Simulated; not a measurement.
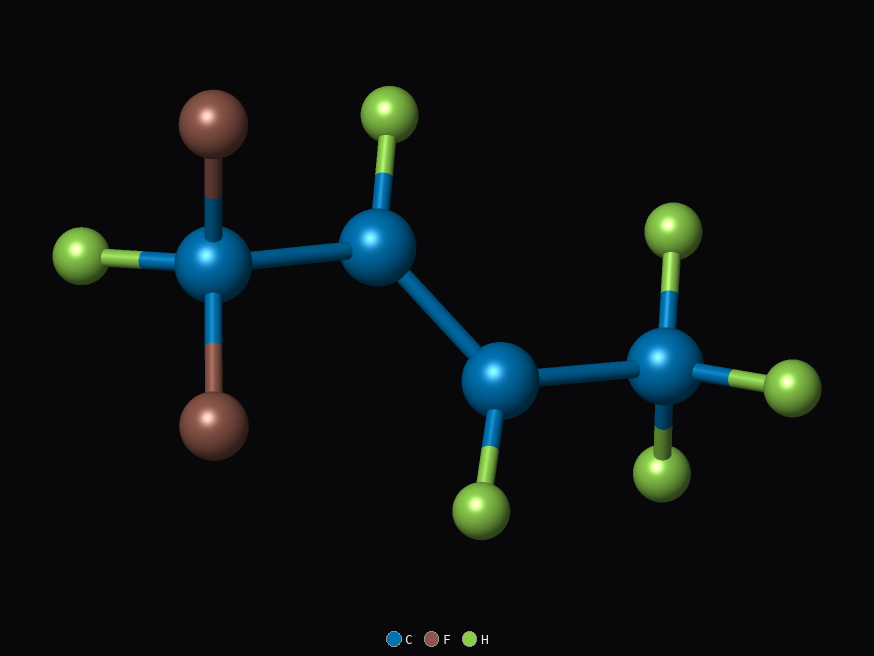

Sticks follow a distance rule. Harmonic vibrations computed with RKS PBE0-D4/def2-TZVP at a stationary point of the same level.

Q: Minimum or transition state?

A: A minimum: no imaginary frequency, and the lowest mode lies at 90 cm⁻¹.

Q: How many vibrational modes are there, and where do they lie?

A: 30 modes: 90, 175, 198, 210, 370, 442, 547, 690, 825, 922, 1002, 1010, 1072, 1083, 1146, 1188, 1306, 1332, 1378, 1401, 1411, 1469, 1480, 1768, 3043, 3055, 3099, 3134, 3174, 3180 cm⁻¹.

A run of the PBE0-D4/def2-TZVP vibrational analysis behind this (12 atoms in its input) took 2.9 min of wall time on 4 threads of Arm Neoverse V1. The host was shared, so the time is rough. The program was a development build.
